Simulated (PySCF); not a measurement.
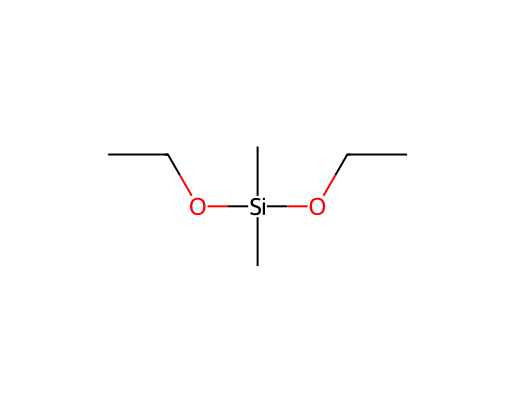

> Transcribe the drawing into SMILES.

CCO[Si](C)(C)OCC

> What is the molecular formula?

C6H16O2Si.

> An optimisation with PBE0-D3(BJ)/def2-SVP gave a structure of which point group?

C1. Other conformers may differ.

The parts below concern this one geometry. Atoms keep their numbers from picture to picture. The computed structure is the end point of a PBE0-D3(BJ)/def2-SVP optimisation. No frequency run is at hand to confirm it as a minimum.

### Geometry

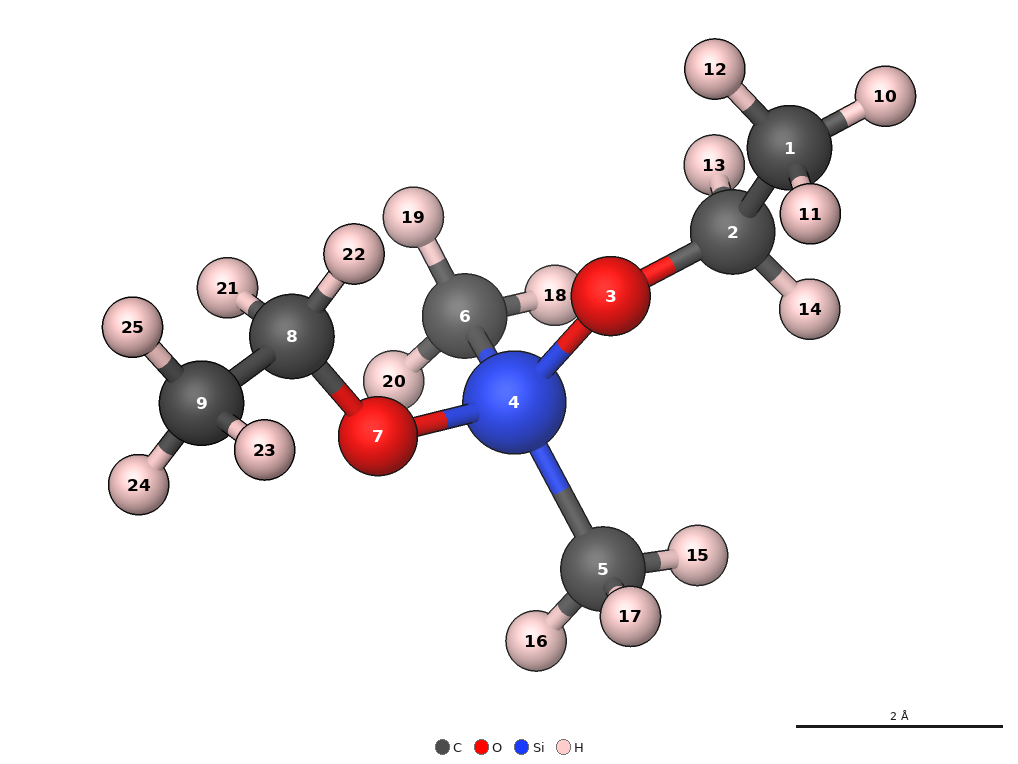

Atoms carry their numbers in the input. No frequency run is at hand to confirm it as a minimum.

Estimate the angles C1–C2–H13, C1–C2–H14, O3–C2–H13, O3–C2–H14, O3–Si4–C5, O3–Si4–C6, Si4–C5–H17, Si4–C6–H20, O7–C8–C9, C8–C9–H23, C8–C9–H25, C9–C8–H21.

```tsv
angle	degrees
C1–C2–H13	109.8
C1–C2–H14	109.6
O3–C2–H13	110.7
O3–C2–H14	110.6
O3–Si4–C5	111.4
O3–Si4–C6	109.5
Si4–C5–H17	110.1
Si4–C6–H20	110.7
O7–C8–C9	109.5
C8–C9–H23	110.3
C8–C9–H25	110.8
C9–C8–H21	109.8
```

### Dipole moment

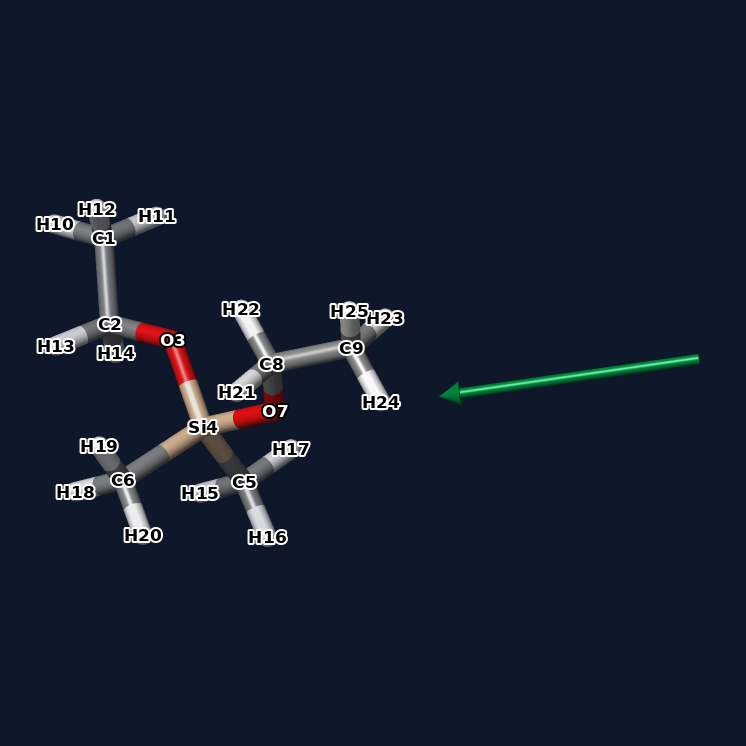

The arrow beside the molecule shows the direction of the dipole moment, from the negative to the positive end (its length means nothing). No frequency run is at hand to confirm it as a minimum. Properties computed with WP04/pcSseg-1 in chloroform (IEF-PCM) (PySCF 2.14.0).

> How large is the dipole moment?

2.03 D; it points from the side of H23 to the side of H13, H18 (the outermost atoms at the two ends).

### NMR shielding

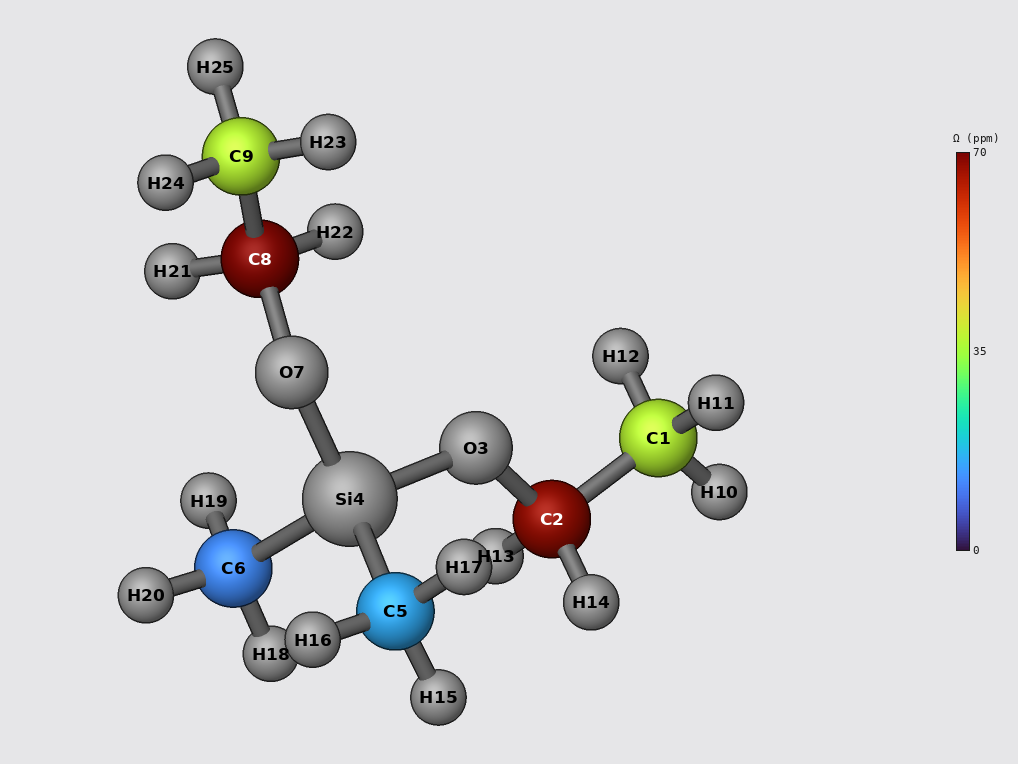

The C atoms are coloured by the span of their shielding tensor. No frequency run is at hand to confirm it as a minimum. Level of theory: GIAO PBE0/pcSseg-1 NMR shielding, non-relativistic, IEF-PCM chloroform (PySCF 2.14.0). Principal shieldings σ11 ≤ σ22 ≤ σ33, span Ω = σ33 − σ11, skew κ = 3(σiso − σ22)/Ω.

Give the shielding tensors of the C atoms.

| atom | σ11 | σ22 | σ33 | σiso | Ω | κ |
| --- | --- | --- | --- | --- | --- | --- |
| C1 | 147.2 | 162.0 | 184.5 | 164.6 | 37.3 | 0.20 |
| C2 | 98.8 | 110.8 | 166.6 | 125.4 | 67.8 | 0.65 |
| C5 | 181.9 | 184.6 | 197.9 | 188.1 | 16.0 | 0.66 |
| C6 | 183.1 | 189.9 | 195.9 | 189.6 | 12.7 | −0.07 |
| C8 | 98.1 | 111.5 | 167.0 | 125.5 | 68.9 | 0.61 |
| C9 | 147.5 | 162.1 | 184.7 | 164.8 | 37.3 | 0.21 |

Shieldings and span in ppm.

### Quadrupole coupling

No frequency run is at hand to confirm it as a minimum. Electric field gradients from the ground-state density, PBE0/pcSseg-1 in chloroform (IEF-PCM) (PySCF 2.14.0), non-relativistic apart from any core potentials.

Give the largest field-gradient component, the quadrupole coupling constant and the asymmetry for 17O at O3 (Q = −25.6 mb), 17O at O7 (Q = −25.6 mb), 2H at H10 (Q = 2.86 mb), 2H at H11 (Q = 2.86 mb).

```csv
atom,V_zz (a.u.),e²qQ/h (MHz),η
O3,1.699,−10.22,0.46
O7,1.672,−10.05,0.44
H10,0.291,0.196,0.03
H11,0.292,0.196,0.03
```

### Charges

The questions are on Mulliken charges. No frequency run is at hand to confirm it as a minimum. Properties computed with PBE0/pcSseg-1 in chloroform (IEF-PCM) (PySCF 2.14.0).

> Which atom carries the highest charge (most positive or least negative)?

Si4 (1.21 e).

> And the lowest?

C6 (−0.69 e).

Give the Mulliken charges atom by atom.

```tsv
atom	value (e)
C1	−0.29
C2	0.01
O3	−0.67
Si4	1.21
C5	−0.66
C6	−0.69
O7	−0.66
C8	0.02
C9	−0.29
H10	0.12
H11	0.12
H12	0.12
H13	0.11
H14	0.11
H15	0.15
H16	0.15
H17	0.15
H18	0.14
H19	0.15
H20	0.15
H21	0.11
H22	0.11
H23	0.12
H24	0.12
H25	0.12
```

Mulliken values depend strongly on the basis set and can even reverse the polarity of a bond.

Wall times with 25 atoms in the input: PBE0/pcSseg-1 NMR shielding, 61 s; WP04/pcSseg-1 NMR shielding, 64 s; PBE0-D3(BJ)/def2-SVP geometry optimisation, 5.6 min. They ran on one thread (processor not recorded). The times give a sense of scale, and aren't a controlled comparison.
